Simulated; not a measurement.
# Calculations on BH2OCl2F

## 1. Relaxation

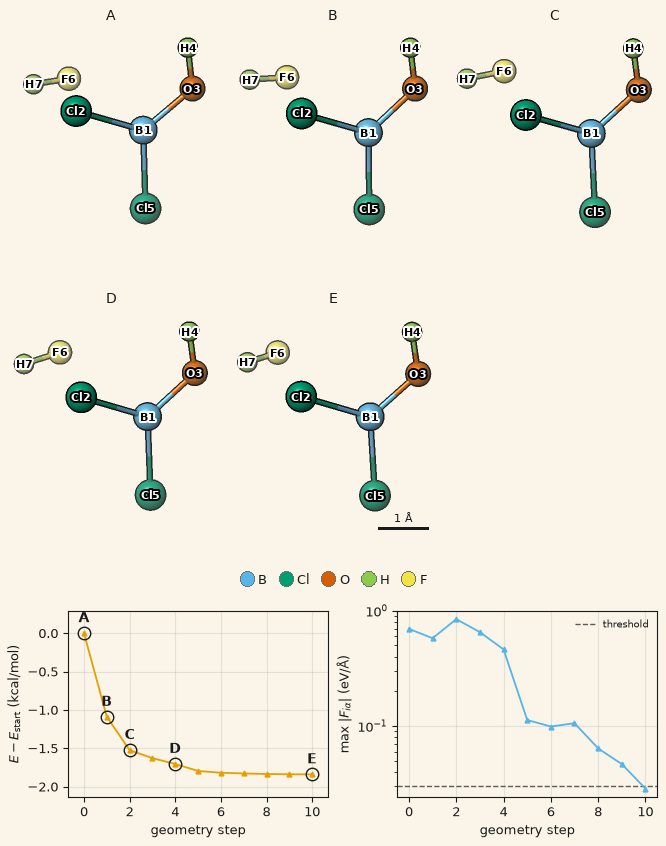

Frames of a relaxation of BH$_{2}$OCl$_{2}$F, marked on the history of the run. A ball-and-stick model, seen at a tilt.

The run was meant to prepare an end point of a later path (reaction) calculation, from a guessed geometry; whether the relaxed structure still is that end point isn't judged here.

All numbers below come from an electronic-structure code, RHF/def2-SVP.

Input file:
```yaml
crystal:
  periodic: [false, false, false]
  atoms:
    - { symbol: B, position_ang: [-0.127952, -0.363413, -0.068296] }
    - { symbol: Cl, position_ang: [0.026589, -0.706187, 1.727769] }
    - { symbol: O, position_ang: [0.945559, -0.378286, -0.836834] }
    - { symbol: H, position_ang: [1.772862, -0.466645, -0.38842] }
    - { symbol: Cl, position_ang: [-1.733062, -0.237314, -0.761494] }
    - { symbol: F, position_ang: [0.058157, 2.06107, 0.624426] }
    - { symbol: H, position_ang: [-0.170955, 1.846775, 1.478648] }
basis:
  gaussian: { orbitals: def2-SVP }
hamiltonian:
  xc: hf
relax:
  f_tol: 0.03
  max_steps: 50
```

Run as
```bash
dft run input.yaml --threads 1 --pin off --max-ram 2048MiB --backend cpu --events-out ev --progress --plain --runs-dir out
```

**Describe the path.**

The energy falls by 1.84 kcal/mol in 10 geometry steps. Largest force component: 0.7 eV/Å at the start, 0.029 eV/Å at the end. The atom that moves furthest after the best rigid fit is F6 (0.38 Å). By element the largest moves are F 0.38 Å, H 0.22 Å, Cl 0.22 Å, B 0.17 Å, O 0.11 Å. Among the contacts that change: B1–Cl2 1.835 → 1.787 Å, F6–H7 0.910 → 0.903 Å. From step 0 to 1: H7 moves most (0.20 Å), energy −1.09 kcal/mol. From step 1 to 2: F6 moves most (0.17 Å), energy −0.43 kcal/mol. From step 2 to 4: H7 moves most (0.05 Å), energy −0.18 kcal/mol. From step 4 to 10: Cl and F atoms move most (0.10 Å), energy −0.14 kcal/mol.

Limits of the set-up: the start holds two separate molecules, 2.5 Å apart at their closest, whose relative position is a soft coordinate and is computed without a dispersion correction; Hartree-Fock leaves out electron correlation.

## 2. Relaxation

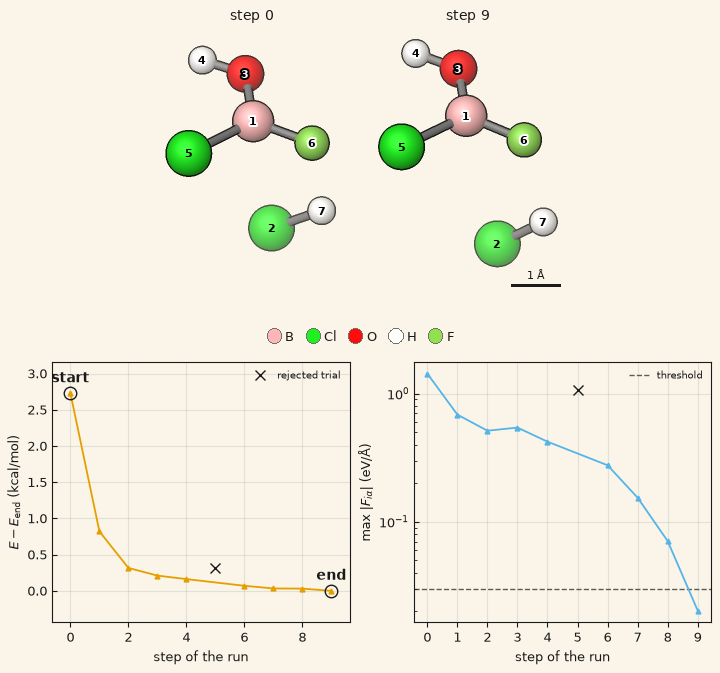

First and last geometry of a relaxation of BH$_{2}$OCl$_{2}$F, with the history of the run. A ball-and-stick model, seen from a free direction.

The run was meant to prepare an end point of a later path (reaction) calculation, from a guessed geometry; whether the relaxed structure still is that end point isn't judged here.

Theory: RHF/def2-SVP.

Input
```yaml
crystal:
  periodic: [false, false, false]
  atoms:
    - { symbol: B, position_ang: [0.010415, 0.43495, -0.446689] }
    - { symbol: Cl, position_ang: [-0.117327, -0.085502, 2.575673] }
    - { symbol: O, position_ang: [1.220882, -0.071657, -0.610049] }
    - { symbol: H, position_ang: [1.25974, -0.941499, -0.973252] }
    - { symbol: Cl, position_ang: [-1.46163, -0.37958, -0.997103] }
    - { symbol: F, position_ang: [-0.107253, 1.638066, 0.078532] }
    - { symbol: H, position_ang: [-0.033627, 1.161223, 2.148689] }
basis:
  gaussian: { orbitals: def2-SVP }
hamiltonian:
  xc: hf
relax:
  f_tol: 0.03
  max_steps: 50
```

Command:
```bash
dft run input.yaml --threads 1 --pin off --max-ram 2048MiB --backend cpu --events-out ev --progress --plain --runs-dir out
```

> Read the history and describe the run.

It converged. The energy falls by 2.73 kcal/mol in 8 accepted moves (9 points after the start). The largest force component goes from 1.4 to 0.02 eV/Å. The line search rejected the trial step at point 5 of the run, counted from 0. Cl2 moves most after the best rigid fit: 0.43 Å. Largest moves by element: Cl 0.43 Å, H 0.33 Å, B 0.15 Å, O 0.14 Å, F 0.11 Å. Some distances before and after: Cl2–H7 1.320 → 1.273 Å, B1–F6 1.318 → 1.311 Å. Cost: 21 s on 1 thread of Arm Neoverse V1, with other jobs on the host, peak memory 0.16 GiB.

```json
{"step": "0", "E − E(0), kcal/mol": "0.00", "largest force component, eV/Å": "1.4333", "note": ""}
{"step": "1", "E − E(0), kcal/mol": "-1.91", "largest force component, eV/Å": "0.6862", "note": ""}
{"step": "2", "E − E(0), kcal/mol": "-2.41", "largest force component, eV/Å": "0.5136", "note": ""}
{"step": "3", "E − E(0), kcal/mol": "-2.52", "largest force component, eV/Å": "0.5433", "note": ""}
{"step": "4", "E − E(0), kcal/mol": "-2.56", "largest force component, eV/Å": "0.4217", "note": ""}
{"step": "5", "E − E(0), kcal/mol": "-2.42", "largest force component, eV/Å": "1.0657", "note": "rejected"}
{"step": "6", "E − E(0), kcal/mol": "-2.66", "largest force component, eV/Å": "0.2760", "note": ""}
{"step": "7", "E − E(0), kcal/mol": "-2.69", "largest force component, eV/Å": "0.1541", "note": ""}
{"step": "8", "E − E(0), kcal/mol": "-2.70", "largest force component, eV/Å": "0.0707", "note": ""}
{"step": "9", "E − E(0), kcal/mol": "-2.73", "largest force component, eV/Å": "0.0203", "note": ""}
```

Limits of the set-up: Hartree-Fock leaves out electron correlation.

## 3. Path

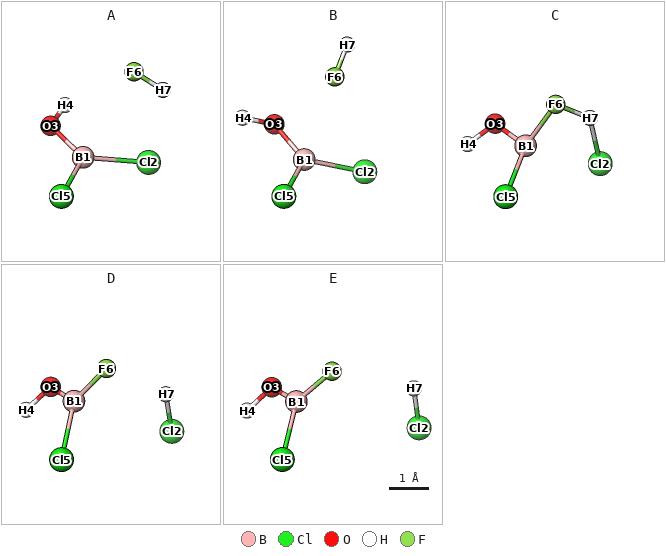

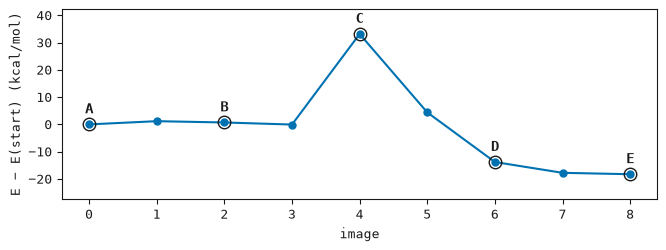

A nudged-elastic-band calculation for BH$_{2}$OCl$_{2}$F, made up at the start of BHOCl2 and HF. Images are numbered from 0 (start) to 8 (end). Frames A to E are images 0, 2, 4, 6, 8. A ball-and-stick model, seen from a free direction.

Level of theory: RHF/def2-SVP. Set-up: 7 movable images; climbing image; force threshold 0.05 eV/Å; iteration limit 60; starting path through a guess of the saddle point.

### What happens along the path, and what is the barrier?

The highest point, image 4, lies 33.2 kcal/mol above the start and 51.4 kcal/mol above the end; the end is at −18.3 kcal/mol relative to the start. The path has more than one stage, and so few images may leave a stage unresolved. Breaking: B1–Cl2 (1.79 → 2.16 at the top → 3.61 Å), F6–H7 (0.90 → 1.08 at the top → 2.53 Å). Forming: B1–F6 (3.06 → 1.53 at the top → 1.31 Å), Cl2–H7 (2.76 → 1.62 at the top → 1.27 Å). The band converged in 38 iterations. The largest component of the band force went from 17 to 0.044 eV/Å. The climbing image converged on the top of the path. Its vibrational analysis gives one imaginary mode (1213i cm⁻¹), as a transition state must have.

Limits of the set-up: the start holds two separate molecules, 2.8 Å apart at their closest, whose relative position is a soft coordinate and is computed without a dispersion correction; Hartree-Fock leaves out electron correlation.
